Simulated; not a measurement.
**What CsPbCl3 (model cell, started as cubic perovskite with Pb in the octahedra) distorts into**

Aim: this structure of CsPbCl3 (model cell, started as cubic perovskite with Pb in the octahedra) is to be tested for unstable modes, and one is followed downhill.

Calculated with an electronic-structure code; DFT PBEsol, scalar-relativistic, plane waves, PAW.

### 1. The starting structure

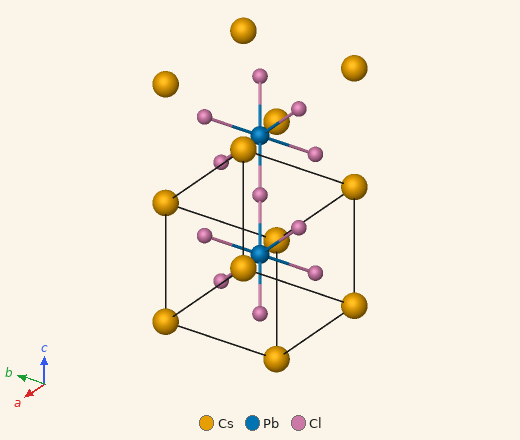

The starting structure, seen from a free direction (caesium orange, lead blue, chlorine pink). 1×1×2 cells are drawn. Some periodic images of atoms are drawn too.

### 2. The dispersion

The cell comes from relaxations at this level that are not shown. The mesh has a single point along some directions, so zone-edge points there are not solved. Linear response on a 1×1×1 q mesh gives force constants as far as a supercell of that size would.

The input, input.yaml:

```yaml
crystal:
  lattice:
    - [5.6255042697, 0.0, 0.0]
    - [0.0, 5.6255042697, 0.0]
    - [0.0, 0.0, 5.6255042697]
  atoms:
    - { symbol: Cs, position: [0.0, 0.0, 0.0] }
    - { symbol: Pb, position: [0.5, 0.5, 0.5] }
    - { symbol: Cl, position: [0.5, 0.5, 0.0] }
    - { symbol: Cl, position: [0.5, 0.0, 0.5] }
    - { symbol: Cl, position: [0.0, 0.5, 0.5] }
kpoints:
  mp_grid: { grid: [4, 4, 4] }
hamiltonian:
  xc: pbesol
scf:
  occupations: { method: fixed }
output:
  eigenvalues: true
phonons:
  method: dfpt
  dielectric: true
  rigid_motions: translations
  qmesh: [1, 1, 1]
  temperatures: { t_max: 1000, t_step: 50 }
  qpath:
    path:
      - [[0.0, 0.0, 0.0], [0.0, 0.5, 0.0], [0.5, 0.5, 0.0], [0.0, 0.0, 0.0], [0.5, 0.5, 0.5], [0.0, 0.5, 0.0]]
      - [[0.5, 0.5, 0.5], [0.5, 0.5, 0.0]]
    npoints: 10
```

Run with:

```bash
$ dft run input.yaml --threads 8 --pin off --max-ram 14336MiB --backend cpu --events-out ev --progress --plain --runs-dir out
```

Numbers of over 12 decimals in the logs are rounded to 6 here.

Output:

```text
Engine: dft, x86_64-unknown-linux-gnu
Pseudopotentials: kind: paw
Pseudopotential: Cs, paw, valence charge 9, recommended cutoff 420 eV (normal), Cs.paw
Pseudopotential: Pb, paw, valence charge 14, recommended cutoff 420 eV (normal), Pb.paw
Pseudopotential: Cl, paw, valence charge 7, recommended cutoff 420 eV (normal), Cl.paw
Functional definition: PBEsol
  exchange = pbesol_x
  correlation = pbesol_c
Crystal: 5 atoms, lattice volume = 178.026 Å³
Basis set: ecut = 420 eV, 3431 PW (Γ), exchange–correlation on 80×80×80 points (8 copies of the dense FFT grid, shifted against one another)
Bands: 27, of which v1, the nominal top of the filled ones, is band 22 counted from 1 (21 counted from 0)
Symmetry: 48 space group operations
k-points: 30 of 64 (irreducible under 2 space group operations, time reversal used)
Non-local potential: Cs, projectors of the file, l = 0: 3, l = 1: 2, l = 2: 2, l = 3: 2
Non-local potential: Pb, projectors of the file, l = 0: 2, l = 1: 2, l = 2: 2, l = 3: 2
Non-local potential: Cl, projectors of the file, l = 0: 2, l = 1: 2, l = 2: 2
PAW form: soft (Blöchl's): semilocal exchange-correlation on the pseudo side does not see the compensation charge
PAW frozen core: Cs, regenerated for the run's functional, and the local potential with it (the file was generated under x = pbe(κ = 0.804, μ = 0.219515), c = pbe(β = 0.066725))
PAW frozen core: Pb, regenerated for the run's functional, and the local potential with it (the file was generated under x = pbe(κ = 0.804, μ = 0.219515), c = pbe(β = 0.066725))
PAW frozen core: Cl, regenerated for the run's functional, and the local potential with it (the file was generated under x = pbe(κ = 0.804, μ = 0.219515), c = pbe(β = 0.066725))
PAW one-centre angular grid: Cs, 194 points (default); XC on 64 Gauss nodes
PAW one-centre angular grid: Pb, 590 points (default); XC on 64 Gauss nodes
PAW one-centre angular grid: Cl, 110 points (default); XC on 64 Gauss nodes
Initial density: superposition of atomic densities (neutral atoms: chi_scale 0, normalization atom), corrected by the library's trained network
Initial wavefunctions: pseudopotential atomic-orbital guess
Functional: x = pbesol(κ = 0.804, μ = 0.123457), c = pbesol(β = 0.046)
SCF iter   1: F=—  HF=-20530.609105 eV  |F-HF|=—  |Δ(HF+E_count)|=         —  Δρ=2.90e-3  dr2=2.37e-2  ethr=1.77e-3  ⟨swp⟩=5.0  Hψ=3380  notcnv=0  defer=76
preconditioner: auto → Resta (q_TF=auto, 2.161 Å⁻¹)  ε∞=2.9  [insulator: Δε(μ)=1.788 eV  Ē_g=13.082 eV  n_scr=26 (ndim 8)  ℏωp=18.0 eV  f_vac=0.063  ε∞_Penn≈2.9]
SCF iter   2: F=—  HF=-20530.601579 eV  |F-HF|=—  |Δ(HF+E_count)|=   7.53e-3  Δρ=9.57e-4  dr2=1.87e-3  ethr=5.38e-5  ⟨swp⟩=2.2  Hψ=1431  notcnv=0  defer=89
SCF iter   3: F=—  HF=-20530.601324 eV  |F-HF|=—  |Δ(HF+E_count)|=   2.55e-4  Δρ=3.23e-4  dr2=1.52e-4  ethr=4.25e-6  ⟨swp⟩=2.1  Hψ=1455  notcnv=0  defer=88
SCF iter   4: F=—  HF=-20530.601382 eV  |F-HF|=—  |Δ(HF+E_count)|=   5.78e-5  Δρ=7.53e-5  dr2=1.20e-5  ethr=3.46e-7  ⟨swp⟩=2.3  Hψ=1389  notcnv=0  defer=84
SCF iter   5: F=—  HF=-20530.601394 eV  |F-HF|=—  |Δ(HF+E_count)|=   1.20e-5  Δρ=1.54e-5  dr2=4.36e-7  ethr=2.72e-8  ⟨swp⟩=2.1  Hψ=1205  notcnv=0  defer=54
SCF iter   6: F=—  HF=-20530.601397 eV  |F-HF|=—  |Δ(HF+E_count)|=   2.51e-6  Δρ=1.82e-6  dr2=9.62e-9  ethr=9.90e-10  ⟨swp⟩=2.0  Hψ=1434  notcnv=0  defer=41
SCF iter   7: F=—  HF=-20530.601397 eV  |F-HF|=—  |Δ(HF+E_count)|=   1.06e-8  Δρ=5.21e-7  dr2=5.87e-10  ethr=2.19e-11  ⟨swp⟩=2.0  Hψ=1394  notcnv=0  defer=41
SCF iter   8: F=-20530.601397 eV  HF=-20530.601397 eV  |F-HF|=2.91e-11  |Δ(HF+E_count)|=  4.22e-10  Δρ=8.00e-8  dr2=1.65e-11  ethr=1.00e-12  ⟨swp⟩=14.9  Hψ=5939  notcnv=0
SCF 1 converged in 8 iterations: F = -20530.601397 eV  dr2 = 1.65e-11
  greatest PAW one-centre occupation: 0.983 electrons in one spin orbital (limit 2), on the Pb atom at site 1 (counted from 0), in its partial waves of l = 2
DFPT response loops at Γ: preconditioner auto → Resta (q_TF=auto, 2.161 Å⁻¹)  ε∞=5.7 (no band partly filled); β = 1.00, the filter's whole step (`scf.mixing.beta` (0.50) is not read by the response loops at its default; to damp them type it under 1.00, their step now; it binds the ground state too); Broyden in place of MSR1
── the response to a field inside a basis, on 10×10×10 k-points: an SCF that follows is theirs, and a resumed run solves both again ──
Bands: 23, of which v1, the nominal top of the filled ones, is band 22 counted from 1 (21 counted from 0)
k-points: 35 of 1000
Initial density: handed on by an earlier stage of this run
Initial wavefunctions: pseudopotential atomic-orbital guess (no wavefunctions were taken with the density)
Eigensolver: Dense (35 Hₖ)
SCF iter   1: F=—  HF=-20530.614330 eV  |F-HF|=—  |Δ(HF+E_count)|=         —  Δρ=3.96e-4  dr2=2.68e-4  ethr=1.00e-1
preconditioner: auto → Resta (q_TF=auto, 2.161 Å⁻¹)  ε∞=3.3  [insulator: Δε(μ)=2.140 eV  Ē_g=11.808 eV  n_scr=26 (ndim 8)  ℏωp=18.0 eV  f_vac=0.062  ε∞_Penn≈3.3]
SCF iter   2: F=—  HF=-20530.614269 eV  |F-HF|=—  |Δ(HF+E_count)|=   6.09e-5  Δρ=1.85e-4  dr2=4.43e-5  ethr=6.10e-7
SCF iter   3: F=—  HF=-20530.614261 eV  |F-HF|=—  |Δ(HF+E_count)|=   8.50e-6  Δρ=4.00e-5  dr2=3.37e-6  ethr=1.01e-7
SCF iter   4: F=—  HF=-20530.614260 eV  |F-HF|=—  |Δ(HF+E_count)|=   5.60e-7  Δρ=6.68e-6  dr2=1.68e-7  ethr=7.65e-9
SCF iter   5: F=-20530.614260 eV  HF=-20530.614260 eV  |F-HF|=2.84e-10  |Δ(HF+E_count)|=  5.93e-10  Δρ=1.76e-6  dr2=1.20e-8  ethr=3.83e-10
SCF 1 converged in 5 iterations: F = -20530.614260 eV  dr2 = 1.20e-8
DFPT response loops at Γ: preconditioner auto → Resta (q_TF=auto, 2.161 Å⁻¹)  ε∞=5.3 (no band partly filled); β = 1.00, the filter's whole step (`scf.mixing.beta` (0.50) is not read by the response loops at its default; to damp them type it under 1.00, their step now; it binds the ground state too); Broyden in place of MSR1
WARN: field response: inside a basis, on 10×10×10 points, no mesh in reach settles it: take ε∞, Z* and everything formed from them with what they may err, as stated (eps_inf_uncertainty, zstar_uncertainty_e), and compare with field_mesh: kpoints on a denser kpoints.mp_grid
WARN: field response: ε∞ stands inside a basis, on 10×10×10 points; the force constants stand on the 4×4×4 k-mesh, whose period is 9.40 times the interband length at k = (-0.5000, -0.5000, -0.5000), direct gap 1.844 eV, under 14: take them and everything formed from them as unconverged, and compare with a denser kpoints.mp_grid
SCF converged after 8 iterations
Free energy (F): -20530.601397 eV
Harris-Foulkes:  -20530.601397 eV  (|F-HF|=2.91e-11)
Internal energy: -20530.601397 eV  (E = F + TS)
E sigma→0 (E₀):  -20530.601397 eV
Fermi energy:    3.857943 eV
--- Per-component energies (eV) ---
  E_band       = -241.672394
  E_kinetic    = 911.131693
  E_local      = -2682.404085  (includes V_loc(G=0)·N_el)
  E_nonlocal   = 470.214982
  E_hartree    = 1012.946141
  E_xc         = -710.300819
  E_vxc        = -623.443914  (∫ρ·V_xc dr)
  E_paw        = -17161.107439  (= ΣΔE_a)
  E_vpaw       = -343.063742  (= ΣTr[D̂ρ^β])
  E_aug_tail   = 0.000328  (compensation charges beyond the density's cutoff)
  E_ewald      = -2371.523770
  E_core_change = 0.441573  (= ΣΔE_core)
  E_smearing   = -0.000000  (= −TS)
  E_closure    = -0.000000  (closes the sum)
  Σ components = -20530.601397   (vs F -20530.601397, Δ=0.00e0)
--- Band table (eV; the first three rows and the last of 30) ---
  k-point 0: bands = [... 18 lower, 1.3058, 1.4097, 1.4097, 1.4097, 7.1207, 8.1366, 8.1366, 9.0196, ... 1 higher]
  k-point 1: bands = [... 18 lower, 1.2551, 1.3554, 1.3554, 1.4918, 7.6229, 8.4225, 8.5427, 8.6538, ... 1 higher]
  k-point 2: bands = [... 18 lower, 1.2036, 1.3015, 1.3015, 2.2045, 6.7922, 8.4966, 9.0517, 9.1072, ... 1 higher]
  k-point 29: bands = [... 18 lower, 1.7335, 1.7335, 1.7335, 3.8579, 5.7015, 5.7015, 5.7015, 8.8870, ... 1 higher]
--- Phonons (Γ-DFPT): 4 representative perturbations + reference, on 30 of 64 k-points (Σ response iterations 12) ---
  k mesh reduced under 2 symmetry operations, with k and −k counted as one. Each operation leaves every solved perturbation unchanged. A smaller set is not considered because the run solves the response to a homogeneous field
  ASR residual: 1.487e-4 → 0.000e0 eV/Å²; symmetrization residual: 1.421e-5 eV/Å²
  ASR residual per site (eV/Å²): 2.28e-5 1.49e-4 8.39e-5 8.39e-5 8.39e-5
  Γ frequencies (cm⁻¹): -26.35 -26.35 -26.35 -11.44 -11.44 -11.44 0.00 0.00 0.00 45.13 45.13 45.13 129.24 129.24 129.24
  ε∞ (high-frequency dielectric tensor):
        4.025301    -0.000000     0.000000
       -0.000000     4.025301     0.000000
        0.000000     0.000000     4.025301
  softest optical mode at Γ: -26.35 cm⁻¹; the repairs (sum rule, projections) moved no ω² at Γ by more than (1.51 cm⁻¹)²
  Born effective charges Z* (e; rows j = field, columns β = displacement):
    site 0:
         1.32167    0.00000    0.00000
        -0.00000    1.32167    0.00000
         0.00000    0.00000    1.32167
    site 1:
         3.95051   -0.00000    0.00000
        -0.00000    3.95051    0.00000
         0.00000    0.00000    3.95051
    site 2:
        -0.72478   -0.00000    0.00000
         0.00000   -0.72478    0.00000
         0.00000    0.00000   -3.82263
    site 3:
        -0.72478    0.00000    0.00000
        -0.00000   -3.82263    0.00000
         0.00000    0.00000   -0.72478
    site 4:
        -3.82263    0.00000    0.00000
         0.00000   -0.72478    0.00000
        -0.00000    0.00000   -0.72478
  Z* charge neutrality: 2.409e-3 e pre-enforcement
  solved inside a basis spanned on kpoints, on 10×10×10 k-points, which do not settle them: ε∞ is read to err by 3.8e-2, Z* by 4.9e-2 e (field_mesh: kpoints solves on kpoints); Z* is corrected for what the basis lacks
  optical modes at Γ without the LO–TO term, one row a degenerate level:
      ω (cm⁻¹)  modes    IR ((D/Å)²/amu)
        -26.35      3             2.6578
        -11.44      3             0.0000
         45.13      3             0.5609
        129.24      3            33.4847
  optical modes at Γ + LO–TO along q̂ = [1.0000, 0.0000, 0.0000]:
      ω (cm⁻¹)  modes    IR ((D/Å)²/amu)
        -26.35      2             1.7719
        -11.44      3             0.0000
         10.36      1             0.0768
         45.13      2             0.3739
         47.62      1             0.0308
        129.24      2            22.3231
        228.22      1            12.1269
  optical modes at Γ + LO–TO along q̂ = [0.0000, 1.0000, 0.0000]:
      ω (cm⁻¹)  modes    IR ((D/Å)²/amu)
        -26.35      2             1.7719
        -11.44      3             0.0000
         10.36      1             0.0768
         45.13      2             0.3739
         47.62      1             0.0308
        129.24      2            22.3231
        228.22      1            12.1269
  optical modes at Γ + LO–TO along q̂ = [0.0000, 0.0000, 1.0000]:
      ω (cm⁻¹)  modes    IR ((D/Å)²/amu)
        -26.35      2             1.7719
        -11.44      3             0.0000
         10.36      1             0.0768
         45.13      2             0.3739
         47.62      1             0.0308
        129.24      2            22.3231
        228.22      1            12.1269
--- Phonons (arbitrary-q DFPT): 1 irreducible q on the 1×1×1 mesh ---
  q = [0.0000, 0.0000, 0.0000] (star 1, of the zone-centre solve; hermiticity 1.14e-5, symmetrization 6.01e-6): -26.35 -26.35 -26.35 -11.44 -11.44 -11.44 -0.00 -0.00 0.00 45.13 45.13 45.13 129.24 129.24 129.24
  sum rule: each row above includes the acoustic sum rule's correction from the zone centre's row sums; it moved no ω² by more than (0.80 cm⁻¹)²
  mesh force constants: q→R imaginary residual 0.00e0; ASR residual 1.487e-4 → 0.000e0 eV/Å²; symmetrization residual 2.665e-15 eV/Å²
  interpolated dispersion: 63 rows × 15 modes
  density of states and harmonic sums: on the 11×11×11 q-mesh, interpolated from the force constants of a 1×1×1 supercell (with the dipole–dipole term)
  largest difference from the sums on the solved wave vectors: F 7.53e-1 eV, S 9.70e-4 and C_V 2.16e-4 eV/K
  zero-point energy: 0.041191 eV/cell   skipped modes (ω ≤ 0): 364, of them read as no rigid motion or as one in doubt: 361 (6.488e0 modes/cell left out, lowest -89.70 cm⁻¹)   left out of the sums: 4.33e-1 of the cell's modes: C_V's classical limit lies that fraction below 3 k_B per atom; for a crystal, a wire or a layer, F and S can be off by more, and a phonons.interpolated_qmesh denser along its periods is the remedy for the sampling
```

Elapsed: 2 min, on 8 threads of AMD EPYC 7R43, shared host; peak memory 1.2 GiB.

This step gave:

- gap on the k-mesh: 1.844 eV
- volume per atom: 35.61 Å³
- sum-rule residual before enforcement: 1.49e-4 eV/Å²
- miss of the charge sum rule: 0.002409 e
- estimated error of the dielectric tensor: 0.03831
- estimated error of the Born charges: 0.04937 e
- point group: m-3m
- highest optical mode at the zone centre (no LO-TO term): 129.2 cm⁻¹
- lowest optical zone-centre mode: -26.35 cm⁻¹
- mean high-frequency dielectric constant: 4.025
- largest Born charge (third of the trace): 3.950 e
- top of the zone-centre spectrum with the field: 228.2 cm⁻¹
- lowest mode on the q mesh (acoustic modes at Γ apart): -26.35 cm⁻¹
- highest frequency at a solved wavevector (no LO-TO term at Γ): 129.2 cm⁻¹

Frequencies (cm⁻¹) solved at each irreducible wavevector; negative means imaginary. Frequencies by wavevector, by row:

| q in reciprocal lattice units | star | mode 1 | mode 2 | mode 3 | mode 4 | mode 13 | mode 14 | mode 15 |
| --- | --- | --- | --- | --- | --- | --- | --- | --- |
| 0 0 0 | 1 | -26.4 | -26.4 | -26.4 | -11.4 | 129.2 | 129.2 | 129.2 |

Symmetry leaves 1 wavevectors to solve. The lowest mode among them, the acoustic zeros apart, lies at Γ and is imaginary, 26.4i cm⁻¹, so the energy falls along it.

The log warns of the k mesh: “the force constants stand on the 4×4×4 k-mesh, whose period is 9.40 times the interband length at k = (-0.5000, -0.5000, -0.5000), direct gap 1.844 eV, under 14: take them and everything formed from them as unconverged”.

### 3. The mode frozen in, largest atomic shift 0 Å

The mode followed lies at Γ with frequency 11.4i cm⁻¹ and is 3-fold degenerate, one of the unstable modes though not the softest. At small amplitude the distorted cell has space group no. 155 by a symmetry search on the positions. The undistorted cell that holds it gives the zero of energy on the same k mesh.

input.yaml, the sections that differ from step 2:

```yaml
scf:
  occupations: { method: gaussian, width: 0.02 }
output:
  forces: true
  stress: true
  eigenvalues: true
# crystal, kpoints, hamiltonian: as in step 2
# phonons: removed
```

Output:

```text
[...]
Crystal: 5 atoms, lattice volume = 178.026 Å³
Basis set: ecut = 420 eV, 3431 PW (Γ), exchange–correlation on 80×80×80 points (8 copies of the dense FFT grid, shifted against one another)
Bands: 27, of which v1, the nominal top of the filled ones, is band 22 counted from 1 (21 counted from 0)
Symmetry: 48 space group operations
[...]
k-points: 10 of 64
[...]
k-point 0: bands = [... 18 lower, 1.3058, 1.4097, 1.4097, 1.4097, 7.1208, 8.1367, 8.1367, 9.0196, ... 1 higher]
  k-point 1: bands = [... 18 lower, 1.2551, 1.3554, 1.3554, 1.4919, 7.6230, 8.4225, 8.5428, 8.6539, ... 1 higher]
  k-point 2: bands = [... 18 lower, 1.2036, 1.3015, 1.3015, 2.2046, 6.7922, 8.4967, 9.0518, 9.1072, ... 1 higher]
  k-point 9: bands = [... 18 lower, 1.7335, 1.7335, 1.7335, 3.8580, 5.7016, 5.7016, 5.7016, 8.8870, ... 1 higher]
[key lines of the parts left out:]
SCF converged after 6 iterations
Free energy (F): -20530.601397 eV
Fermi energy:    4.779666 eV
P = ⅓ Tr σ = -0.0037 GPa (-0.037 kbar)
```

The job ended after 0.89 s (8 threads; peak memory 0.66 GiB; 4.6 s of CPU time).

This step gave:

```
pressure                         : -0.003665 GPa
energy from the undistorted cell : 0 meV/atom
```

At this level the gap is 1.84 eV on the k-mesh of the self-consistent run, which can miss the band edges.

### 4. The mode frozen in, largest atomic shift 0.08 Å

The atoms are moved along the unstable eigenvector, the largest shift by 0.08 Å, with the cell fixed.

input.yaml, the sections that differ from step 3:

```yaml
crystal:
  lattice:
    - [5.6255042697, 0.0, 0.0]
    - [0.0, 5.6255042697, 0.0]
    - [0.0, 0.0, 5.6255042697]
  atoms:
    - { symbol: Cs, position: [0.0, 0.0, 0.0] }
    - { symbol: Pb, position: [0.5, 0.5, 0.5] }
    - { symbol: Cl, position: [0.5100557283, 0.5100557283, 0.0] }
    - { symbol: Cl, position: [0.4899442717, 0.0, 0.4899442717] }
    - { symbol: Cl, position: [0.0, 0.4899442717, 0.5100557283] }
# kpoints, hamiltonian, scf, output: as in step 3
```

Output:

```text
[...]
Crystal: 5 atoms, lattice volume = 178.026 Å³
Basis set: ecut = 420 eV, 3431 PW (Γ), exchange–correlation on 80×80×80 points (8 copies of the dense FFT grid, shifted against one another)
Bands: 27, of which v1, the nominal top of the filled ones, is band 22 counted from 1 (21 counted from 0)
Symmetry: 6 space group operations
[...]
k-points: 13 of 64 (time reversal used)
[...]
k-point 0: bands = [... 18 lower, 1.3087, 1.4065, 1.4065, 1.4176, 7.1246, 8.1373, 8.1373, 9.0177, ... 1 higher]
  k-point 1: bands = [... 18 lower, 1.2837, 1.3550, 1.3623, 1.5010, 7.6220, 8.4029, 8.5429, 8.6361, ... 1 higher]
  k-point 2: bands = [... 18 lower, 1.2484, 1.3044, 1.3075, 2.2042, 6.7862, 8.5005, 9.0468, 9.0507, ... 1 higher]
  k-point 12: bands = [... 18 lower, 1.7227, 1.7350, 1.7350, 3.8412, 5.7024, 5.7115, 5.7115, 8.9027, ... 1 higher]
[key lines of the parts left out:]
SCF converged after 6 iterations
Free energy (F): -20530.601512 eV
Fermi energy:    4.771771 eV
P = ⅓ Tr σ = -0.0175 GPa (-0.175 kbar)
```

The job ended after 1.5 s (8 threads; peak memory 0.58 GiB).

This step gave:

| Quantity | Value |
| --- | --- |
| pressure | -0.01752 GPa |
| gap on the k-mesh | 1.861 eV |
| energy from the undistorted cell | -0.023 meV/atom |

The energy, extrapolated to zero smearing, is -0.02 meV/atom against the undistorted cell.

The run ends at a pressure of -0.02 GPa, with forces up to 5.6e-4 eV/Å.

### 5. Energy along the mode, all amplitudes (two of the runs are shown above)

An imaginary frequency means negative curvature, so the energy should fall and then rise again as anharmonic terms take over.

This step gave:

| Item | Value |
| --- | --- |
| depth at the lowest point sampled | 0.023 meV/atom |
| largest atomic shift at that point | 0.08 Å |

The energy from the parent by largest atomic shift:

| largest atomic shift (Å) | energy from the parent (meV/atom) |
| --- | --- |
| 0.000 | 0 |
| 0.040 | -0.008 |
| 0.080 | -0.023 |
| 0.140 | -0.01 |
| 0.220 | 0.294 |
| 0.320 | 1.85 |
| 0.450 | 7.97 |

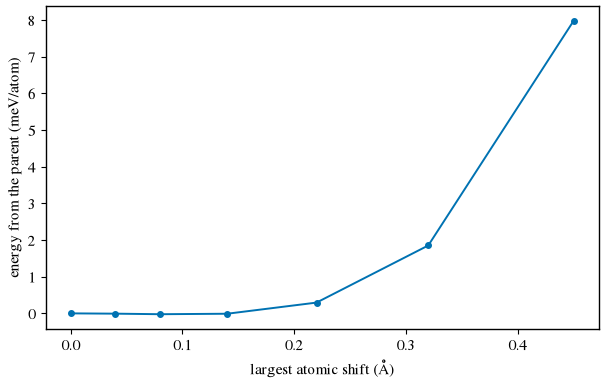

Energy from the parent against largest atomic shift.

Displacement at unit largest shift by atom:

| atom | x (Å) | y (Å) | z (Å) | size |
| --- | --- | --- | --- | --- |
| Cs1 | 0.000 | 0.000 | 0.000 | 0.000 |
| Pb2 | 0.000 | 0.000 | 0.000 | 0.000 |
| Cl3 | 0.707 | 0.707 | 0.000 | 1.000 |
| Cl4 | -0.707 | 0.000 | -0.707 | 1.000 |
| Cl5 | 0.000 | -0.707 | 0.707 | 1.000 |

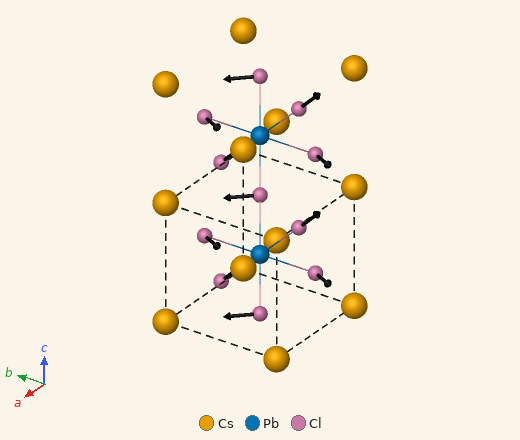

Displacement at unit largest shift as arrows, the longest 1.000 Å. 1×1×2 cells are drawn. Some periodic images of atoms are drawn too.

The lowest of the steps tried is at 0.08 Å, 0.023 meV/atom below the parent; the bottom of the well need not coincide with a step.

(Part 1 of 2 ends here.)

[Logs are printed without paths, hosts, clocks, repeated set-up lines and the standing remarks that a program may print on its own settings, such as how far it seeks lower states.]

[Hosts, paths, dates, database ids (printed as entryN), source tags and the programs' standing remarks are cut or masked in the printed files.]
